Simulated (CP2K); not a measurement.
# SiH2O (oxosilane) at AM1

Aim: the vertical ionisation energy of SiH2O (oxosilane) at AM1, from 2 runs. 

The calculation is run with CP2K 2026.2.

1 further run of the same task is left out (it didn't finish). Runs told in other sessions of the task aren't counted.

### Step 1. Starting point

The species is SiH2O (4 atoms), meant as a singlet with charge 0. SMILES: `O=[SiH2]`. Geometry: relaxed at PBE0-D4/def2-TZVP.

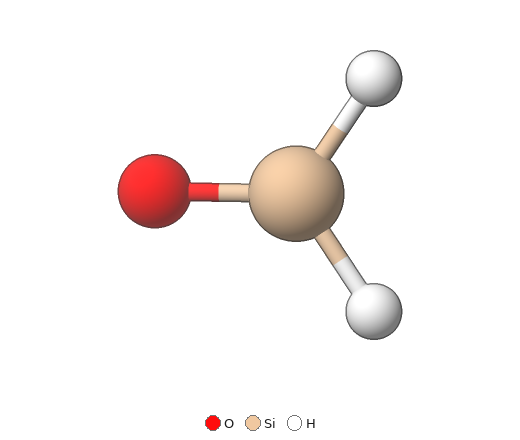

The structure, seen from a chosen angle (oxygen red, silicon light orange, hydrogen white).

### Step 2. A single-point energy at AM1

Contents of molecule.xyz:

```xyz
4

O     -0.283200     0.413500     1.469500
Si    -0.006700     0.009800     0.034900
H      0.439900    -1.346000    -0.376200
H     -0.150000     0.922700    -1.128300
```

Contents of job.inp:

```
&GLOBAL
   PROJECT_NAME job
   RUN_TYPE ENERGY
   PRINT_LEVEL MEDIUM
&END GLOBAL

&FORCE_EVAL
   METHOD QUICKSTEP
   &DFT
      &QS
         METHOD AM1
         EPS_DEFAULT 1.0E-10
         &SE
            &COULOMB
               CUTOFF [angstrom] 50
               RC_RANGE [angstrom] 0
            &END COULOMB
            &EXCHANGE
               CUTOFF [angstrom] 50
               RC_RANGE [angstrom] 0
            &END EXCHANGE
         &END SE
      &END QS
      &POISSON
         PERIODIC NONE
         POISSON_SOLVER ANALYTIC
      &END POISSON
      &SCF
         SCF_GUESS ATOMIC
         EPS_SCF 1.0E-07
         MAX_SCF 150
         ADDED_MOS 2
         &DIAGONALIZATION
            ALGORITHM STANDARD
         &END DIAGONALIZATION
         &MIXING
            METHOD DIRECT_P_MIXING
            ALPHA 0.4
         &END MIXING
      &END SCF
      &PRINT
         &MOMENTS
            PERIODIC F
            REFERENCE COM
            MAX_MOMENT 1
         &END MOMENTS
         &MO ON
            ENERGIES T
            OCCUPATION_NUMBERS T
            NDIGITS 6
            &EACH
               QS_SCF 0
            &END EACH
            ADD_LAST NUMERIC
         &END MO
         &HIRSHFELD OFF
         &END HIRSHFELD
      &END PRINT
   &END DFT
   &SUBSYS
      &CELL
         ABC 8.7 10.3 10.6
         PERIODIC NONE
      &END CELL
      &TOPOLOGY
         COORD_FILE_NAME molecule.xyz
         COORD_FILE_FORMAT XYZ
         &CENTER_COORDINATES
         &END CENTER_COORDINATES
      &END TOPOLOGY
   &END SUBSYS
&END FORCE_EVAL
```

On the command line:

```
$ OMP_NUM_THREADS=1 cp2k.psmp -i job.inp > job.out 2>&1
```

Standard output:

```text
CP2K| version string:                                       CP2K version 2026.2
[...]
 GLOBAL| Method name                                                        CP2K
[...]
 GLOBAL| Run type                                                         ENERGY
[...]
                             - Atoms:                                          4
[...]
                             - Spherical basis functions:                     10
[...]
 Number of electrons:                                                         12
[...]
     1 P_Mix/Diag. 0.40E+00    0.0     0.77325121       -13.6834532686 -1.37E+01
[...]
    21 DIIS/Diag.  0.53E-07    0.0     0.00000006       -15.8141614187  3.55E-15
  *** SCF run converged in    21 steps ***
  Core-core repulsion energy [eV]:                            314.97401223063929
  Core Hamiltonian energy [eV]:                              -701.12689965777167
  Two-electron integral energy [eV]:                          -88.34465861480983
  Electronic energy [eV]:                                    -745.29922896517667
  Total energy [eV]:                                         -430.32521673453732
  Atomic reference energy [eV]:                               429.69578612601964
  Heat of formation [kcal/mol]:                               -14.51501580460578
[...]
 SE_DIPOLE| Moment [Debye]         -0.48072160       0.70177466       2.49343214
 SE_DIPOLE| Derivative [a.u.]       0.00000000       0.00000000       0.00000000
 ENERGY| Total FORCE_EVAL ( QS ) energy [hartree]            -15.814161418727515
[...]
```

It took 0.74 s on 1 thread of AMD EPYC 9B45 (Zen 5), shared host; peak memory 0.19 GiB.

### Step 3. The doublet cation at the same level

molecule.xyz is that of step 2.

Contents of run.inp:

```
&FORCE_EVAL
  METHOD Quickstep
  &DFT
    CHARGE 1
    MULTIPLICITY 2
    LSD T
    &QS
      METHOD AM1
      EPS_DEFAULT 1.0E-10
      &SE
        &COULOMB
          CUTOFF [angstrom] 50
          RC_RANGE [angstrom] 0
        &END COULOMB
        &EXCHANGE
          CUTOFF [angstrom] 50
          RC_RANGE [angstrom] 0
        &END EXCHANGE
      &END SE
    &END QS
    ! cluster boundary conditions
    &POISSON
      PERIODIC NONE
      POISSON_SOLVER ANALYTIC
    &END POISSON
    ! self-consistent field
    &SCF
      SCF_GUESS ATOMIC
      EPS_SCF 1.0E-07
      MAX_SCF 150
      ADDED_MOS 2
      &DIAGONALIZATION
        ALGORITHM STANDARD
      &END DIAGONALIZATION
      &MIXING
        METHOD DIRECT_P_MIXING
        ALPHA 0.4
      &END MIXING
    &END SCF
    ! extra output
    &PRINT
      &MOMENTS
        PERIODIC F
        REFERENCE COM
        MAX_MOMENT 1
      &END MOMENTS
      &MO ON
        ENERGIES T
        OCCUPATION_NUMBERS T
        NDIGITS 6
        &EACH
          QS_SCF 0
        &END EACH
        ADD_LAST NUMERIC
      &END MO
      &HIRSHFELD OFF
      &END HIRSHFELD
    &END PRINT
  &END DFT
  ! structure
  &SUBSYS
    ! vacuum box
    &CELL
      ABC [angstrom] 8.7 10.3 10.6
      PERIODIC NONE
    &END CELL
    &TOPOLOGY
      COORD_FILE_NAME molecule.xyz
      COORD_FILE_FORMAT XYZ
      &CENTER_COORDINATES
      &END CENTER_COORDINATES
    &END TOPOLOGY
  &END SUBSYS
&END FORCE_EVAL
&GLOBAL
  PROJECT_NAME run
  RUN_TYPE ENERGY
  PRINT_LEVEL MEDIUM
&END GLOBAL
```

On the command line:

```
$ OMP_NUM_THREADS=1 cp2k.psmp -i run.inp > run.out 2>&1
```

Standard output:

```text
CP2K| version string:                                       CP2K version 2026.2
[...]
 GLOBAL| Method name                                                        CP2K
[...]
 GLOBAL| Run type                                                         ENERGY
[...]
                             - Atoms:                                          4
[...]
                             - Spherical basis functions:                     10
[...]
 Number of electrons:                                                          6
[...]
     1 P_Mix/Diag. 0.40E+00    0.0     0.38292688       -13.1793609669 -1.32E+01
[...]
    33 DIIS/Diag.  0.84E-07    0.0     0.00000006       -15.4456684359 -8.88E-14
  *** SCF run converged in    33 steps ***
  Core-core repulsion energy [eV]:                            314.97401223063929
  Core Hamiltonian energy [eV]:                              -661.31103547254781
  Two-electron integral energy [eV]:                         -147.92197897835121
  Electronic energy [eV]:                                    -735.27202496172345
  Total energy [eV]:                                         -420.29801273108416
  Atomic reference energy [eV]:                               429.69578612601964
  Heat of formation [kcal/mol]:                               216.71782005776987
[...]
 SE_DIPOLE| Moment [Debye]         -0.65013934       0.94900427       3.37320551
 SE_DIPOLE| Derivative [a.u.]       0.00000000       0.00000000       0.00000000
 ENERGY| Total FORCE_EVAL ( QS ) energy [hartree]            -15.445668435926230
[...]
```

Run time: 0.78 s. Hardware: 1 thread of AMD EPYC 9B45 (Zen 5), shared host; peak memory 0.19 GiB.

### Step 4. What came out

Level: AM1.

```
                                          quantity           value
                       singlet SiH2O: total energy    -15.81416 Eh
                      singlet SiH2O: dipole moment          2.63 D
                        singlet SiH2O: HOMO energy       -10.71 eV
                        singlet SiH2O: LUMO energy        -0.50 eV
                      singlet SiH2O: HOMO–LUMO gap        10.21 eV
                  singlet SiH2O: heat of formation  -14.5 kcal/mol
                      doublet cation: total energy    -15.44567 Eh
doublet cation: HOMO energy (highest over α and β)       -18.70 eV
 doublet cation: LUMO energy (lowest over α and β)        -9.24 eV
                 doublet cation: heat of formation  216.7 kcal/mol
vertical ionisation energy (to the doublet cation)       10.027 eV
```

What this shows: The vertical ionisation energy comes to 10.03 eV (231 kcal/mol).
